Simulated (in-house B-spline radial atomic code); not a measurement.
Rn (Z = 86), configuration [Xe] 4f14 5d10 6s2 6p6. All runs are linear response, non-relativistic, without spin-orbit coupling, computed with an in-house B-spline radial code. Wanted, and plotted below: the lowest ¹P (full response) and ³P (Tamm-Dancoff) excitations, 6p→7s, by B3LYP, B97-1, BHandHLYP, BP86, CAM-B3LYP, HSE06, OLYP, PBE, PBE0, PBEsol and wB97X, with each method's ionisation threshold.

The ¹P energy runs from 7.04 eV (OLYP) to 8.30 eV (wB97X), the ³P energy from 6.98 eV (OLYP) to 8.22 eV (wB97X). The gap between the two (full singlet less Tamm-Dancoff triplet) is smallest for OLYP (0.0613 eV) and largest for HSE06 (0.170 eV). The thresholds spread from 7.70 eV to 11.3 eV. Relativity, absent here, matters at this nuclear charge. Spin-orbit splitting, absent here, is large and would split and mix these terms.

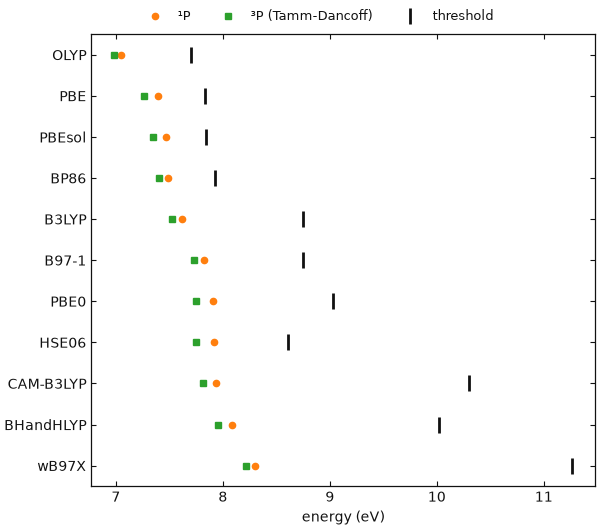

Run times: 9 timed runs behind this took 7.9 to 13 s of wall time each (median 10 s), on one thread of Arm Neoverse N1. The hosts were shared, so the times are rough.
